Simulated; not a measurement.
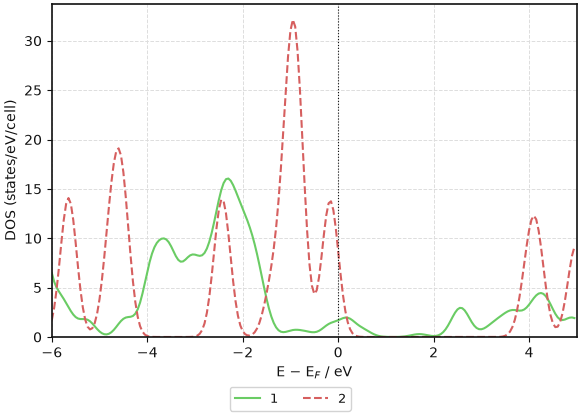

Densities of states of two runs on Sr$_{2}$ZnIO$_{6}$, space group I4/m (No. 87), 10 atoms in the cell, each from its own Fermi level, built from the levels of each run's k mesh with Gaussians 0.4 eV wide, which blur the band edges.

Input of the base run:

```
crystal:
  lattice:
    - [0.0, 6.024432, 0.0]
    - [6.024432, 0.0, 0.0]
    - [3.012216, 3.012216, -4.322613]
  atoms:
    - { symbol: I, position: [0.5, 0.5, 0.0] }
    - { symbol: O, position: [0.257, 0.257, 0.486] }
    - { symbol: O, position: [0.743, 0.743, 0.514] }
    - { symbol: O, position: [0.2238, 0.2934, 0.0] }
    - { symbol: O, position: [0.2934, 0.7762, 0.0] }
    - { symbol: O, position: [0.7762, 0.7066, 0.0] }
    - { symbol: O, position: [0.7066, 0.2238, 0.0] }
    - { symbol: Sr, position: [0.75, 0.25, 0.5] }
    - { symbol: Sr, position: [0.25, 0.75, 0.5] }
    - { symbol: Zn, position: [0.0, 0.0, 0.0] }
  symmetry: { tolerance: 0.0003 }
kpoints:
  mp_grid: { grid: [4, 4, 4], shift: [0, 0, 0] }
magnetization:
  spin_polarized: false
scf:
  occupations: { method: fermi_dirac }
hamiltonian:
  pseudopotentials: { kind: paw }
  xc: r2scan
basis:
  ecutwfc: 500
output:
  forces: true
  stress: true
  eigenvalues: true
```

Launched with:
```bash
dft run input.yaml --threads 1 --pin off --max-ram 2560MiB --backend cpu --events-out ev --progress --plain --runs-dir out
```

The second run changes kpoints.mp_grid.grid from [4, 4, 4] to [1, 1, 1].

> Which curve is the changed run?

Curve 2. Both runs have no gap on their mesh. The coarser mesh has fewer levels, so its curve breaks up into taller, sparser peaks. The free energy rises by 573 meV an atom. The changed setting is too loose to trust, so the base run is the one to use.

On the base run: The structure was built from a prototype or by substitution, so it need not be a known phase. The electron count is odd and the run has no spin polarisation, so a magnetic state may lie lower. The atoms aren't at rest in this cell (largest force 0.7 eV/Å), so the relaxed material can differ.

Cost: of two timed runs behind this (inputs of 10 atoms), the shorter took 5.8 s of wall time and the longer 18 s, on one thread (processor not recorded). The program was a development build.
